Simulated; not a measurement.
Run report: SnH₂, geometry relaxation

- system: SnH₂
- method: B3LYP/def2-SVP, RKS, core potentials def2-SVP

Figures and captions count atoms from 1; the log counts them from 0 in places.

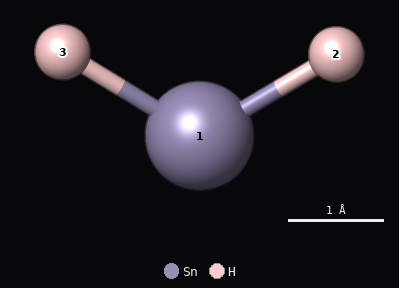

Figure 1. The starting structure (ball-and-stick view, seen at a tilt; atoms are numbered from 1 in the order of the input). Sticks mark near contacts. Bond lengths as drawn: H–Sn 1.73 Å.

### Input
```yaml
crystal:
  periodic: [false, false, false]
  atoms:
    - {symbol: Sn, position_ang: [0.028300, -0.242200, -0.468300]}
    - {symbol: H, position_ang: [1.184100, -1.054400, 0.524100]}
    - {symbol: H, position_ang: [0.395700, 1.426200, -0.716700]}
basis:
  gaussian: {orbitals: def2-SVP}
hamiltonian: {xc: {name: B3LYP}}
relax: {}
total_charge: 0
```

Machine: 1 thread of Intel Xeon @ 2.50GHz (Skylake/Cascade Lake), 32 GiB of memory available, shared host.

Run as:
```bash
dft run in.yaml --threads 1 --pin off --max-ram 3480MiB --events-out events.jsonl --progress --plain --runs-dir runs
```

### Log
```
The last accepted step is kept in runs//last_step.txt (removed where the run ends without a failure and the disk answers)
Functional definition: B3LYP
  name "B3LYP"
  parameter a0 = 0.2
  parameter ax = 0.72
  parameter ac = 0.81
  exchange = (1 - a0 - ax)*slater_x + ax*b88_x + a0*exact_x
  correlation = (1 - ac)*vwn_rpa_c + ac*lyp_c
486 factors; integrals over basis functions are off by at most 3.9e-4 eV
mean field evaluation 1: about -5864.0665 eV, gradient 9.8e0 eV
mean field evaluation 2: about -5864.3904 eV, gradient 4.9e0 eV
mean field evaluation 4: about -5864.5023 eV, gradient 1.2e-1 eV
mean field evaluation 8: about -5864.5016 eV, gradient 2.1e-4 eV
mean field -5864.50164428 eV, -215.5164603254 hartree, gradient 3.0e-5 eV, S^2 0.000000; 0 other end points of the search recorded, 0 dependent functions left out
the calculation of the forces begins
reference -5864.50183122 eV, -215.5164671953 hartree; 12, 12 occupied and 24, 24 virtual orbitals, 486 factors
relax step   1: F+E_penalty+E_count = -5864.50164428 eV  Δ(F+E_penalty+E_count) = +0.000e0 eV  max|allowed force component| = 1.752e0 eV/Å  Δτ_max = 0.0000 Å  (21 SCF iters, accepted)
these checks for a lower state are left out or cut short: starts, cluster_reference, orbital_swaps, neighbouring_geometries, increment
486 factors; integrals over basis functions are off by at most 3.2e-4 eV
mean field evaluation 16: about -5864.7867 eV, gradient 1.7e-4 eV
mean field -5864.78669649 eV, -215.5269358007 hartree, gradient 2.0e-5 eV, S^2 0.000000; 0 other end points of the search recorded, 0 dependent functions left out
the calculation of the forces begins
reference -5864.78688047 eV, -215.5269425619 hartree; 12, 12 occupied and 24, 24 virtual orbitals, 486 factors
relax step   2: F+E_penalty+E_count = -5864.78669649 eV  Δ(F+E_penalty+E_count) = -2.851e-1 eV  max|allowed force component| = 5.338e-1 eV/Å  Δτ_max = 0.1945 Å  (24 SCF iters, accepted)
these checks for a lower state are left out or cut short: starts, cluster_reference, orbital_swaps, neighbouring_geometries, increment
486 factors; integrals over basis functions are off by at most 3.3e-4 eV
mean field -5864.81409456 eV, -215.5279426611 hartree, gradient 7.9e-5 eV, S^2 0.000000; 0 other end points of the search recorded, 0 dependent functions left out
the calculation of the forces begins
reference -5864.81427786 eV, -215.5279493975 hartree; 12, 12 occupied and 24, 24 virtual orbitals, 486 factors
relax step   3: F+E_penalty+E_count = -5864.81409456 eV  Δ(F+E_penalty+E_count) = -2.740e-2 eV  max|allowed force component| = 2.777e-1 eV/Å  Δτ_max = 0.0301 Å  (23 SCF iters, accepted)
these checks for a lower state are left out or cut short: starts, cluster_reference, orbital_swaps, neighbouring_geometries, increment
486 factors; integrals over basis functions are off by at most 3.3e-4 eV
mean field evaluation 32: about -5864.8320 eV, gradient 7.0e-5 eV
mean field -5864.83197216 eV, -215.5285996511 hartree, gradient 7.0e-5 eV, S^2 0.000000; 0 other end points of the search recorded, 0 dependent functions left out
the calculation of the forces begins
reference -5864.83215368 eV, -215.5286063218 hartree; 12, 12 occupied and 24, 24 virtual orbitals, 486 factors
relax step   4: F+E_penalty+E_count = -5864.83197216 eV  Δ(F+E_penalty+E_count) = -1.788e-2 eV  max|allowed force component| = 3.324e-2 eV/Å  Δτ_max = 0.0765 Å  (22 SCF iters, accepted)
these checks for a lower state are left out or cut short: starts, cluster_reference, orbital_swaps, neighbouring_geometries, increment
486 factors; integrals over basis functions are off by at most 3.3e-4 eV
mean field -5864.83226052 eV, -215.5286102480 hartree, gradient 2.3e-5 eV, S^2 0.000000; 0 other end points of the search recorded, 0 dependent functions left out
the calculation of the forces begins
reference -5864.83244224 eV, -215.5286169262 hartree; 12, 12 occupied and 24, 24 virtual orbitals, 486 factors
relax step   5: F+E_penalty+E_count = -5864.83226052 eV  Δ(F+E_penalty+E_count) = -2.884e-4 eV  max|allowed force component| = 2.333e-3 eV/Å  Δτ_max = 0.0078 Å  (19 SCF iters, accepted)
```

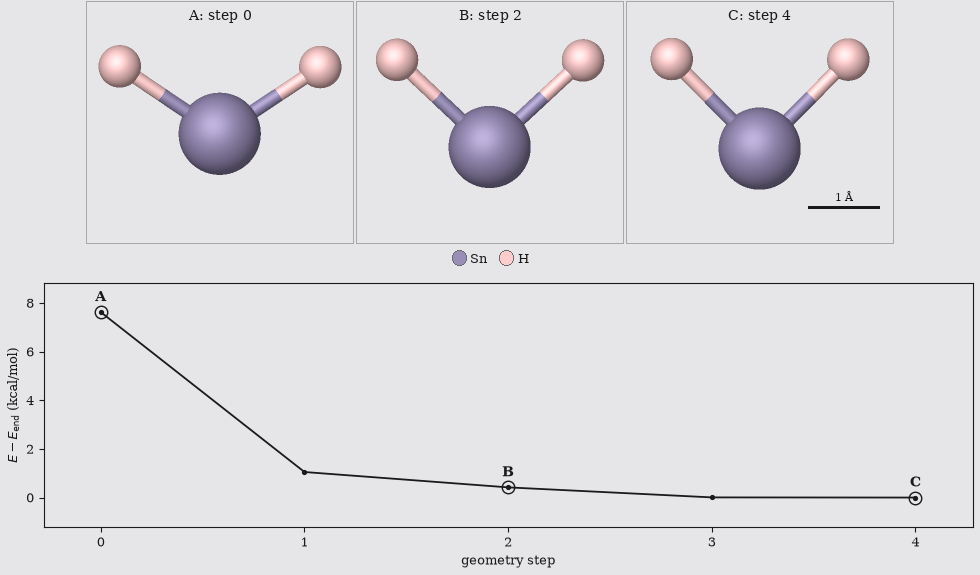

Figure 2. Frames of the relaxation (ball-and-stick view, seen at a tilt) above the curves, on which the letters mark them (the first geometry is step 0 here and step 1 in the log).

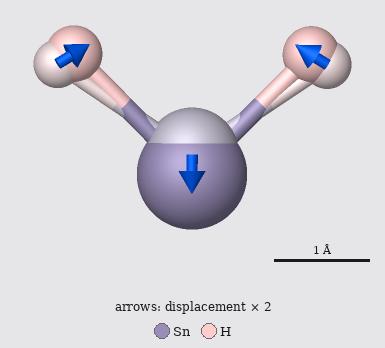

Figure 3. Start (faint) and end (solid) with the displacements as blue arrows, magnified 2 times (ball-and-stick view, seen at a tilt). The two geometries are laid on each other by the best rigid fit. Sn1 moves most after the best rigid fit: 0.21 Å. By element the largest moves are Sn 0.21 Å, H 0.20 Å. Among the contacts that change: Sn1–H2 1.726 → 1.791 Å. Among the angles that change: H2–Sn1–H3 113.3° → 90.3°. The energy falls by 7.62 kcal/mol in 4 geometry steps. The largest force component goes from 1.8 to 0.0023 eV/Å. (Atoms are counted from 1 in the order of the input.)

```
486 factors; integrals over basis functions are off by at most 3.3e-4 eV
mean field -5864.83226052 eV, -215.5286102480 hartree, gradient 2.3e-5 eV, S^2 0.000000; 1 other end points of the search recorded, 0 dependent functions left out
the calculation of the forces begins
reference -5864.83244224 eV, -215.5286169262 hartree; 12, 12 occupied and 24, 24 virtual orbitals, 486 factors
Total energy: -5864.83244224 eV, -215.5286169262 hartree
Atom 0 at    -0.139698    -0.336653    -0.550352 Å, force     0.002333     0.001312     0.001140 eV/Å
Atom 1 at     1.221022    -0.859068     0.491040 Å, force    -0.001235    -0.000440    -0.000678 eV/Å
Atom 2 at     0.526777     1.325321    -0.601588 Å, force    -0.001098    -0.000872    -0.000462 eV/Å
Dipole moment:    -0.122139    -0.068659    -0.059657 e Å
```

### Trajectory as extended XYZ (Å, eV, eV/Å), 5 frames, from step=1 to step=5
```
3
Properties=species:S:1:pos:R:3:forces:R:3 step=1 energy=-5864.50164
Sn    0.0283   -0.2422   -0.4683   -1.7519  -0.9853  -0.8555
H     1.1841   -1.0544    0.5241    0.9284   0.3271   0.5105
H     0.3957    1.4262   -0.7167    0.8235   0.6582   0.3450
3
Properties=species:S:1:pos:R:3:forces:R:3 step=2 energy=-5864.78670
Sn   -0.1277   -0.3299   -0.5445    0.3511   0.1973   0.1715
H     1.2417   -0.9464    0.5301   -0.3139   0.3365  -0.3034
H     0.4941    1.4059   -0.6465   -0.0372  -0.5338   0.1319
3
Properties=species:S:1:pos:R:3:forces:R:3 step=3 energy=-5864.81409
Sn   -0.1211   -0.3262   -0.5412    0.0868   0.0488   0.0424
H     1.2302   -0.9227    0.5157   -0.1239   0.2289  -0.1479
H     0.4989    1.3784   -0.6353    0.0371  -0.2777   0.1055
3
Properties=species:S:1:pos:R:3:forces:R:3 step=4 energy=-5864.83197
Sn   -0.1439   -0.3390   -0.5524    0.0332   0.0187   0.0162
H     1.2211   -0.8516    0.4889   -0.0123  -0.0229  -0.0014
H     0.5309    1.3202   -0.5974   -0.0209   0.0042  -0.0149
3
Properties=species:S:1:pos:R:3:forces:R:3 step=5 energy=-5864.83226
Sn   -0.1397   -0.3367   -0.5504    0.0023   0.0013   0.0011
H     1.2210   -0.8591    0.4910   -0.0012  -0.0004  -0.0007
H     0.5268    1.3253   -0.6016   -0.0011  -0.0009  -0.0005
```

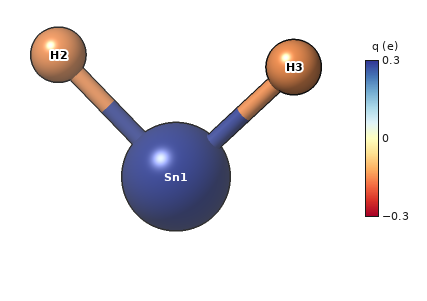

Figure 4. Mulliken charges, as the colour of each atom (ball-and-stick view, seen at a tilt; atoms are numbered from 1 in the order of the input). By element: Sn +0.28 and H −0.14 e.

### Summary

```json
{"quantity": "outcome", "value": "converged"}
{"quantity": "total energy", "value": "−215.528617 hartree"}
{"quantity": "basis functions", "value": "36"}
{"quantity": "largest force", "value": "0.003 eV/Å"}
{"quantity": "SCF solution under orbital rotations", "value": "stable"}
{"quantity": "dipole moment", "value": "0.73 D"}
{"quantity": "wall time", "value": "6.6 s"}
{"quantity": "peak memory", "value": "0.11 GiB"}
```
